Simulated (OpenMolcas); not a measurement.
## Single-point calculation, with input and output: NH$_{3}$ (charge +1) (part 1 of 2)

System: NH$_{3}$, charge +1, multiplicity 2, SMILES [NH3+].
Method: MRCI/pcseg-0 (OpenMolcas 26.06).

A bond length was changed on purpose from its optimised value.

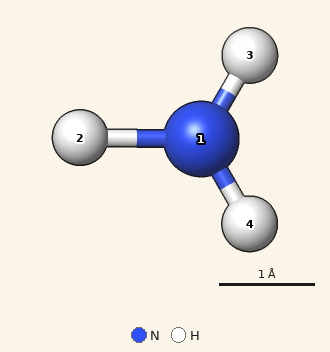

**Figure 1.** The input geometry (ball-and-stick view, seen on its broad side; atoms are numbered from 1 in the order of the input). Bond lengths as drawn: H–N 1.03 to 1.28 Å.

### Input file
```
* H3N MRCI
&GATEWAY
BasLib=$CurrDir
Coord
4
bohr
N     -0.24096465     0.11086834    -0.40678245
H      0.96508313    -0.45117211     1.62384166
H     -2.12237598    -0.34020928    -0.57587514
H      0.67456987     1.01774791    -1.85966058
Basis=pcseg-0
Group=NoSym
&SEWARD
&RASSCF
FileOrb=$CurrDir/step2.RasOrb
Spin=2
Nactel=3 0 0
Inactive=3
Ras2=3
OrbListing=Nothing
OrbAppear=Compact
&MOTRA
LumOrb
Frozen=1
&GUGA
Electrons=7
Spin=2
Inactive=2
Active=3
CIAll=1
&MRCI
SDCI
```

Command:
```bash
export MOLCAS_MEM=1860
pymolcas step5.input > step5.log
```

### What the program printed
```
--- Start Module: gateway ---

                                              &GATEWAY

                       available to each process: 1.9 GB of memory, 1 thread

 Basis Set     1 Label: N.PCSEG-0
 Basis set is read from library:.
 basistype.tbl is not found

 Basis Set     2 Label: H.PCSEG-0
 Basis set is read from library:.
 basistype.tbl is not found

++    Symmetry information:
      ---------------------

                    Character Table for C1

                             E
                    a        1  x, y, xy, Rz, z, xz, Ry, yz, Rx, I
--

++    Basis set information:
      ----------------------

      Basis set label: N.PCSEG-0.........

      Electronic valence basis set:
      ------------------
      Associated Effective Charge   7.000000 au
      Associated Actual Charge      7.000000 au
      Nuclear Model: Point charge

      Shell  nPrim  nBasis  Cartesian Spherical Contaminant
         s       6       3        X
         p       3       2        X

      Basis set label: H.PCSEG-0.........

      Electronic valence basis set:
      ------------------
      Associated Effective Charge   1.000000 au
      Associated Actual Charge      1.000000 au
      Nuclear Model: Point charge

      Shell  nPrim  nBasis  Cartesian Spherical Contaminant
         s       3       2        X
--

++    Molecular structure info:
      -------------------------

                    ************************************************
                    **** Cartesian Coordinates / bohr, angstrom ****
                    ************************************************

     Center  Label                x              y              z                     x              y              z
        1      N1              -0.240965       0.110868      -0.406782             -0.127513       0.058669      -0.215260
        2      H2               0.965083      -0.451172       1.623842              0.510700      -0.238750       0.859300
        3      H3              -2.122376      -0.340209      -0.575875             -1.123113      -0.180031      -0.304740
        4      H4               0.674570       1.017748      -1.859661              0.356967       0.538569      -0.984090

                    ***************************************
                    *    InterNuclear Distances / bohr    *
                    ***************************************

               1 N1            2 H2            3 H3            4 H4
    1 N1       0.000000
    2 H2       2.427730        0.000000
    3 H3       1.942105        3.792555        0.000000
    4 H4       1.942032        3.791690        3.363786        0.000000

                    *******************************************
                    *    InterNuclear Distances / angstrom    *
                    *******************************************

               1 N1            2 H2            3 H3            4 H4
    1 N1       0.000000
    2 H2       1.284700        0.000000
    3 H3       1.027718        2.006933        0.000000
    4 H4       1.027679        2.006476        1.780039        0.000000

                    **************************************
                    *    Valence Bond Angles / degree    *
                    **************************************
                          Atom centers                 Phi
                      2 H2       1 N1       3 H3       120.02
                      2 H2       1 N1       4 H4       119.98
                      3 H3       1 N1       4 H4       120.00
--

            Nuclear Potential Energy             10.91685286 au

--- Stop Module: gateway /rc=_RC_ALL_IS_WELL_ ---

--- Start Module: seward ---

                                              &SEWARD

                       available to each process: 1.9 GB of memory, 1 thread

               SEWARD will generate:
                  Multipole Moment integrals up to order  2
                  Kinetic Energy integrals
                  Nuclear Attraction integrals (point charge)
                  One-Electron Hamiltonian integrals
                  Velocity integrals
                  Orbital angular momentum around ( -0.2267   0.1046  -0.3826 )
                  Velocity quadrupole around ( -0.2267   0.1046  -0.3826 )
                  Two-Electron Repulsion integrals

                   Integrals are discarded if absolute value <: 1.00E-14
                   Integral cutoff threshold is set to       <: 1.00E-16

            Nuclear Potential Energy             10.91685286 au

      Basis set specifications :
      Symmetry species         a
      Basis functions           15

--- Stop Module: seward /rc=_RC_ALL_IS_WELL_ ---
--- Module seward spent 1 second ---

--- Start Module: rasscf ---

                                              &RASSCF

                       available to each process: 1.9 GB of memory, 1 thread

      Header of the ONEINT file:
      --------------------------

      OrdInt status: non-squared

      Cartesian coordinates in angstrom:
      -----------------------------------------------------
      No.  Label        X            Y            Z
      -----------------------------------------------------
       1   N1        -0.12751300   0.05866900  -0.21526000
       2   H2         0.51070000  -0.23875000   0.85930000
       3   H3        -1.12311300  -0.18003100  -0.30474000
       4   H4         0.35696700   0.53856900  -0.98409000
      -----------------------------------------------------
      Nuclear repulsion energy =   10.91685286

++    Wave function specifications:
      -----------------------------

      Number of closed shell electrons           6
      Number of electrons in active shells       3
      Max number of holes in RAS1 space          0
      Max nr of electrons in RAS3 space          0
      Number of inactive orbitals                3
      Number of active orbitals                  3
      Number of secondary orbitals               9
      Spin quantum number                      0.5
      State symmetry                             1
--

++    Orbital specifications:
      -----------------------

      Symmetry species                           1
                                                 a
      Frozen orbitals                            0
      Inactive orbitals                          3
      Active orbitals                            3
      RAS1 orbitals                              0
      RAS2 orbitals                              3
      RAS3 orbitals                              0
      Secondary orbitals                         9
      Deleted orbitals                           0
      Number of basis functions                 15
--

++    CI expansion specifications:
      ----------------------------

      Number of CSFs                             8
      Number of determinants                     9
      Number of root(s) required                 1
      Root chosen for geometry opt.              1
      CI root used                               1

      highest root included in the CI            1
      max. size of the explicit Hamiltonian      8
--

++    Optimization specifications:
      ----------------------------

      RASSCF algorithm: Conventional
      Maximum number of macro iterations       200
      Maximum number of SX iterations          100
      Threshold for RASSCF energy            1.000E-08
      Threshold for max MO rotation          1.000E-01
      Threshold for max BLB element          1.000E-04
      Level shift parameter                  5.000E-01
      Make Quasi-Newton update
--

      The MO-coefficients are taken from the file:
      step2.RasOrb
      Title: RASSCF average (pseudo-natural) orbitals

      Total molecular charge    1.00

      ************************************************************************************************************************
      *                                            Wave function control section                                             *
      ************************************************************************************************************************

                                         RASSCF iterations: Energy and convergence statistics
                                         ----------------------------------------------------

          iter iter root      energy       change     param      element    value   shift minimum  type update hh:mm:ss
 Nr of preliminary CI iterations:   1
        1   1    3    1   -55.70246667    0.00E+00  -2.51E-06    1   6 1 -8.58E-07   0.02   0.00    SX    NO    0:00:00
        2   1    2    1   -55.70246667   -3.31E-12   1.05E-06    4  12 1  2.17E-07   0.02   0.00    SX    NO    0:00:00
        3   1    2    1   -55.70246667   -6.11E-13  -4.51E-07    4  12 1  6.34E-08   0.02   0.00    SX    NO    0:00:00
        4   1    2    1   -55.70246667   -5.68E-14  -1.82E-07    3  15 1  2.79E-08   0.02   0.00    SX    NO    0:00:00
      Convergence after  4 iterations
        5   1    2    1   -55.70246667   -1.56E-13  -1.82E-07    3   6 1 -1.64E-08   0.02   0.00    SX    NO    0:00:00

      ************************************************************************************************************************
                                                      Wave function printout:
                       occupation of active orbitals, and spin coupling of open shells (u,d: Spin up or down)
      ************************************************************************************************************************

      Note: transformation to natural orbitals
      has been made, which may change the order of the CSFs.

      printout of CI-coefficients larger than  0.05 for root  1
      energy=     -55.702467
      conf/sym  111     Coeff  Weight
             1  2u0  -0.98923 0.97858
             4  udu   0.05805 0.00337
             8  0u2  -0.13012 0.01693

      Natural orbitals and occupation numbers for root  1
      sym 1:   1.961645   1.000000   0.038355

      ************************************************************************************************************************
      *                                                    Final results                                                     *
      ************************************************************************************************************************

++    Final optimization conditions:
      ------------------------------

      Average CI energy                             -55.70246667
      RASSCF energy for state  1                    -55.70246667
      Super-CI energy                                -0.00000000
      RASSCF energy change                           -0.00000000
      Max change in MO coefficients               3.552E-07
      Max non-diagonal density matrix element    -1.825E-07
      Maximum BLB matrix element                 -1.635E-08
      (orbital pair   3,   6 in symmetry   1)
      Norm of electronic gradient            4.126E-08
--

      Final state energy(ies):
      ------------------------

::    RASSCF root number  1 Total energy:    -55.70246667
      Von Neumann Entropy (Root   1) =  0.63680

      Mulliken population analysis for root number:  1
      -----------------------------------------------

++    Molecular charges:
      ------------------

      Mulliken charges per centre
      ---------------------------

                N1      H2      H3      H4
      Total    7.4438  0.5155  0.5203  0.5204

      N-E     -0.4438  0.4845  0.4797  0.4796

      Total electronic charge=    9.000000

      Total            charge=    1.000000
--

      Expectation values of various properties for root number:  1
      -----------------------------------------------------------

++    Molecular properties:
      ---------------------

      Charge (e):
                      =    1.0000
      Dipole Moment (debye):
      Origin of the operator (angstrom)=   -0.1200    0.0553   -0.2025
                   X=  2.2445E-01               Y= -1.0014E-01               Z=  3.8145E-01           Total=  4.5377E-01
      Center of Charge (angstrom)
                     X=   -0.07326185               Y=    0.03449358               Z=   -0.12304373
      Quadrupole Moment (debye*angstrom):
      Origin of the operator (angstrom)=   -0.1200    0.0553   -0.2025
                  XX= -3.1981E+00              XY=  5.1392E-01              XZ=  9.0422E-01              YY= -5.7071E+00
                  YZ= -1.3571E+00              ZZ= -2.8340E+00
      In traceless form (debye*angstrom)
                  XX=  1.0724E+00              XY=  7.7088E-01              XZ=  1.3563E+00              YY= -2.6911E+00
                  YZ= -2.0356E+00              ZZ=  1.6186E+00
--

      Mulliken spin population analysis for root number:  1
      ---------------------------------------------------

++    Molecular charges:
      ------------------

      Mulliken spin population per centre
      ---------------------------

                N1      H2      H3      H4
      Total    1.0501 -0.0522  0.0011  0.0011

      Total electronic spin=    1.000000
--

      Average orbitals are written to the RASORB file
      Natural orbitals for root   1 are written to the RASORB.1 file
      Spin density orbitals for root   1 are written to the SPDORB.1 file

--- Stop Module: rasscf /rc=_RC_ALL_IS_WELL_ ---

--- Start Module: motra ---

                                               &MOTRA

                       available to each process: 1.9 GB of memory, 1 thread

      *** WARNING: Default frozen orbitals is overwritten by user input.
      *** Default values:   1

      Header of the integral files:

      Header of MO coefficients source file:
      * RASSCF average (pseudo-natural) orbitals

      Cartesian coordinates in angstrom:
      -----------------------------------------------------
      No.  Label        X            Y            Z
      -----------------------------------------------------
       1   N1        -0.12751300   0.05866900  -0.21526000
       2   H2         0.51070000  -0.23875000   0.85930000
       3   H3        -1.12311300  -0.18003100  -0.30474000
       4   H4         0.35696700   0.53856900  -0.98409000
      -----------------------------------------------------
      Nuclear repulsion energy =   10.91685286

      Orbital specifications:
      -----------------------

      Symmetry species:              1
      Number of basis functions:    15
      Frozen orbitals:               1
      Deleted orbitals:              0
      Number of orbitals used:      14

       SYMMETRY  BASIS FUNCTIONS       ORBITALS      INTEGRALS   CPU(SEC)  I/O(SEC)
        1 1 1 1   15  15  15  15    14  14  14  14        5565       0.00      0.00

       TOTAL CPU TIME(SEC)    0.00TOTAL I/O TIME(SEC)    0.00

--- Stop Module: motra /rc=_RC_ALL_IS_WELL_ ---

--- Start Module: guga ---

                                               &GUGA

                       available to each process: 1.9 GB of memory, 1 thread
```

The OpenMolcas run behind this (4 atoms in its input) took 2.6 s on one thread of Intel Xeon Platinum 8259CL (Skylake/Cascade Lake). The host was shared, so the time is rough.
